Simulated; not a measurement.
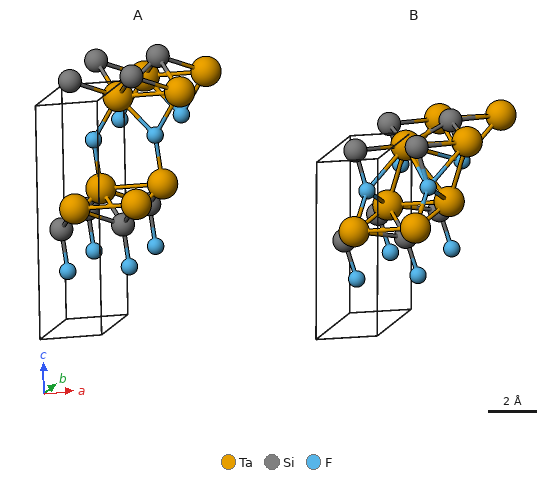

Two geometries of crystalline TaSiF (a generated structure, set up in P1) (coarse preliminary run), drawn at one scale. One is the start of a relaxation, the other its converged end. Style: ball-and-stick. Shown: the cell of the calculation, repeated 2 × 2 × 1 with one cell outlined, slightly off an axis.

Method: DFT PBE, scalar-relativistic, plane waves, PAW. Settings: plane-wave cutoff 420 eV; k-point mesh 6 × 4 × 2; occupations gaussian; smearing width 0.1 eV; no spin polarisation; cell and atoms relaxed; force threshold 0.04 eV/Å; at most 70 steps.

Q: Which geometry has the lower energy?

A: Structure A is the relaxed one. Over 28 accepted moves (32 points after the start) the energy falls by 301 meV per atom. Largest force component: 0.74 eV/Å at the start, 0.013 eV/Å at the end. Pressure: 3.87 GPa at the start and 0.09 GPa at the end. The line search rejected the trial step at point 8 of the run. At 3 points the geometry stayed and the basis and grid were re-selected for the new cell (energy shift of 15.4 meV per atom at most each time). The atom that moves furthest relative to the cell is an F atom (1.52 Å along +b). Largest moves by element: F 1.52 Å, Si 0.77 Å, Ta 0.54 Å. Cell: a 2.757 → 2.779 Å (+0.8 %), b 4.548 → 3.548 Å (−22.0 %), c 7.745 → 10.220 Å (+32.0 %), α 89.4° → 90.0°, β 81.9° → 82.2°, γ 89.8° → 90.0°. Volume +3.8 %. Some distances before and after: F–Si 1.817 → 3.500 Å, F–Ta 2.513 → 4.138 Å, Ta–Ta 2.861 → 4.165 Å, F–Ta 2.963 → 4.212 Å. Bond angles that change, for instance: Si–Ta–Si 161.0° → 123.0°, Ta–Si–Ta 161.0° → 123.0°, Ta–Si–F 86.9° → 118.5°. The space group (tolerance 0.01 Å) goes from P1 (No. 1) to Amm2 (No. 38).

Limits of the set-up: the k-point mesh is coarse for a cell with partly filled bands.

Time and hardware: the PBE cell relaxation behind this (6 atoms in its input) took 8.1 min of wall time on one thread of Arm Neoverse N1, with a peak memory of 0.36 GiB. The command was `dft run input.yaml --threads 1 --pin off --max-ram 2560MiB --backend cpu --events-out ev --progress --plain --runs-dir out`. The host was shared, and the program was a development build.
